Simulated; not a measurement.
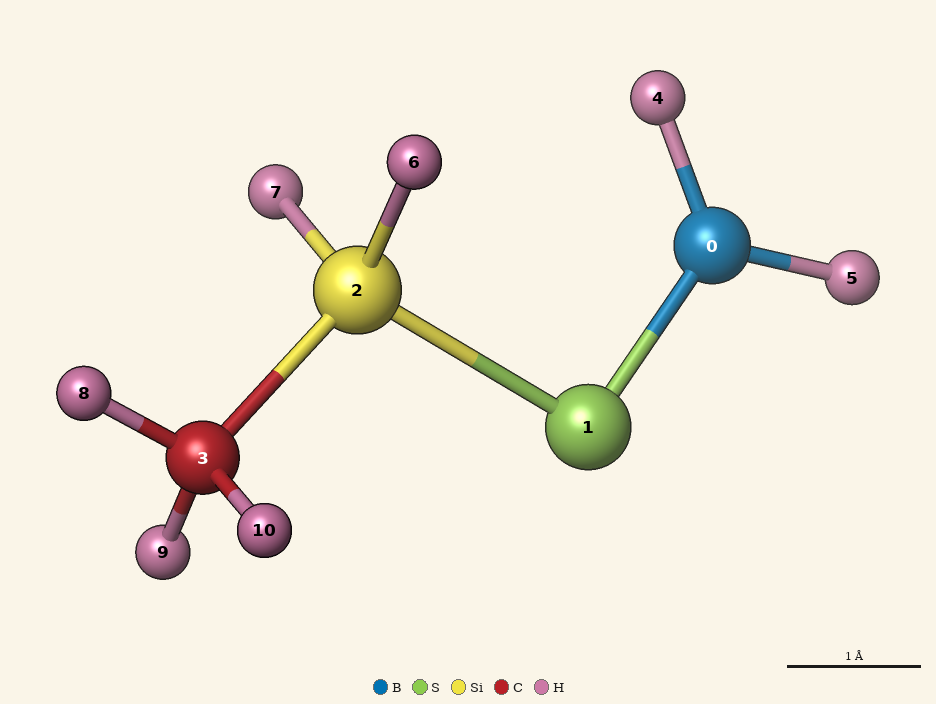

Starting geometry of the run. Atoms are numbered from 0, in the order of the input.

Input:

```yaml
crystal:
  periodic: [false, false, false]
  atoms:
    - {symbol: B, position_ang: [-0.964231, 2.311847, 0.706746]}
    - {symbol: S, position_ang: [0.274441, 1.542013, -0.302194]}
    - {symbol: Si, position_ang: [-0.117508, -0.538332, 0.140915]}
    - {symbol: C, position_ang: [1.082331, -1.573729, -0.838101]}
    - {symbol: H, position_ang: [-1.712024, 1.663369, 1.375608]}
    - {symbol: H, position_ang: [-1.016560, 3.503087, 0.686931]}
    - {symbol: H, position_ang: [0.052908, -0.750481, 1.600779]}
    - {symbol: H, position_ang: [-1.522369, -0.843062, -0.231329]}
    - {symbol: H, position_ang: [0.915346, -2.635738, -0.641253]}
    - {symbol: H, position_ang: [0.959843, -1.401707, -1.909643]}
    - {symbol: H, position_ang: [2.113122, -1.334369, -0.567958]}
basis:
  gaussian: {orbitals: "6-31G*"}
hamiltonian: {xc: {name: BLYP}}
md: {timestep: 1 fs, n_steps: 20, ensemble: nvt_nose_hoover, temperature: 300, initial_velocities: maxwell_boltzmann, seed: 846}
```

Command:

```sh
dft run in.yaml --threads 2 --pin off --events-out ev --progress --plain --max-ram 4352MiB
```

Output (its end):

```
mean field -20538.63572154 eV, -754.7809411791 hartree, gradient 9.0e-6 eV, S^2 0.000000; 0 other end points of the search recorded, 0 dependent functions left out
the calculation of the forces begins
reference -20538.63606482 eV, -754.7809537945 hartree; 24, 24 occupied and 58, 58 virtual orbitals, 1040 factors
md step    19: t =    19.00 fs  T =   131.3 K  F+E_penalty+E_count = -20538.63572154 eV  E_kin = 0.152706 eV  conserved = -20538.48577771 eV  (31 SCF iters)
these checks for a lower state are left out or cut short: starts, cluster_reference, orbital_swaps, neighbouring_geometries, increment
1040 factors; their error is unknown
mean field -20538.69720438 eV, -754.7832006321 hartree, gradient 8.9e-6 eV, S^2 0.000000; 0 other end points of the search recorded, 0 dependent functions left out
the calculation of the forces begins
reference -20538.69754756 eV, -754.7832132436 hartree; 24, 24 occupied and 58, 58 virtual orbitals, 1040 factors
1040 factors; their error is unknown
mean field -20538.69720438 eV, -754.7832006321 hartree, gradient 9.9e-6 eV, S^2 0.000000; 1 other end points of the search recorded, 0 dependent functions left out
the calculation of the forces begins
reference -20538.69754756 eV, -754.7832132436 hartree; 24, 24 occupied and 58, 58 virtual orbitals, 1040 factors
md step    20: t =    20.00 fs  T =   181.0 K  F+E_penalty+E_count = -20538.69720438 eV  E_kin = 0.210584 eV  conserved = -20538.48970149 eV  (26 SCF iters)
Total energy: -20538.69754756 eV, -754.7832132436 hartree
Atom 0 at    -0.957066     2.321537     0.760662 Å, force     0.053832     0.385117    -0.252073 eV/Å
Atom 1 at     0.281831     1.561745    -0.341375 Å, force    -0.452409     0.020268     0.650211 eV/Å
Atom 2 at    -0.157447    -0.558779     0.153793 Å, force     1.902624     0.074902     0.162461 eV/Å
Atom 3 at     1.133907    -1.589655    -0.845659 Å, force    -0.936722     0.028329    -0.500228 eV/Å
Atom 4 at    -1.805140     1.690899     1.326609 Å, force     0.110411    -0.207886     0.042520 eV/Å
Atom 5 at    -0.971305     3.522619     0.893856 Å, force     0.153889    -0.197922    -0.152836 eV/Å
Atom 6 at     0.121244    -0.858555     1.624065 Å, force    -0.153916     0.217101    -0.407665 eV/Å
Atom 7 at    -1.542224    -0.788526    -0.111170 Å, force    -1.239448    -0.328284    -0.319149 eV/Å
Atom 8 at     0.923553    -2.676130    -0.641360 Å, force     0.357520     0.590103    -0.368145 eV/Å
Atom 9 at     1.150653    -1.357303    -1.963461 Å, force    -0.111296    -0.405036     1.159282 eV/Å
Atom 10 at     2.099819    -1.303964    -0.416176 Å, force     0.315514    -0.176692    -0.014380 eV/Å
Dipole moment:     0.024642    -0.394037    -0.035875 e Å
```

Self-consistency was reached.

Timing: the run behind this (11 atoms in its input) needed 21 s of wall time on 2 threads of Intel Xeon Platinum 8581C. The host was shared with other jobs. The program was a development build.
